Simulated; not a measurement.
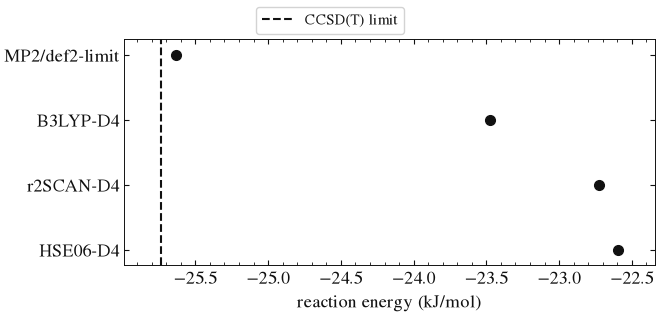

Electronic reaction energy of CH₃F₃Ge ([CH3][Ge]([F])([F])[F]) + CH₈OSi₂ (C[SiH](O)[SiH3]) → CH₄F₂GeO ([CH3][Ge]([OH])([F])[F]) + CH₇FSi₂ (C[SiH](F)[SiH3]) (SMILES in brackets) at several levels (functionals in def2-TZVPP unless a basis is named), isolated molecules at PBE0-D4 triple-zeta geometries, minima by their frequencies, no zero-point or thermal terms. The line is frozen-core CCSD(T) at the basis limit (MP2 extrapolated from triple and quadruple zeta, plus CCSD(T) less MP2 in a smaller set).

What do zero-point energy and temperature add?

Answer. Zero-point change 0.6 kJ/mol; at 298.15 K and 1 bar the CCSD(T) limit plus thermal terms gives an enthalpy of reaction of −25.2 and a free energy of −28.1 kJ/mol (harmonic PBE0-D4 modes, ideal gas).

Give the values.

Answer.
| level | kJ/mol | less CCSD(T) limit |
| --- | --- | --- |
| MP2/def2-limit | −25.6 | 0.1 |
| B3LYP-D4 | −23.5 | 2.3 |
| r2SCAN-D4 | −22.7 | 3.0 |
| HSE06-D4 | −22.6 | 3.1 |
| CCSD(T) limit | −25.7 | 0.0 |

Known limits of this run: no scalar relativity up to krypton; outer-core shells are correlated without core-valence functions, which makes the correlated values less sure.
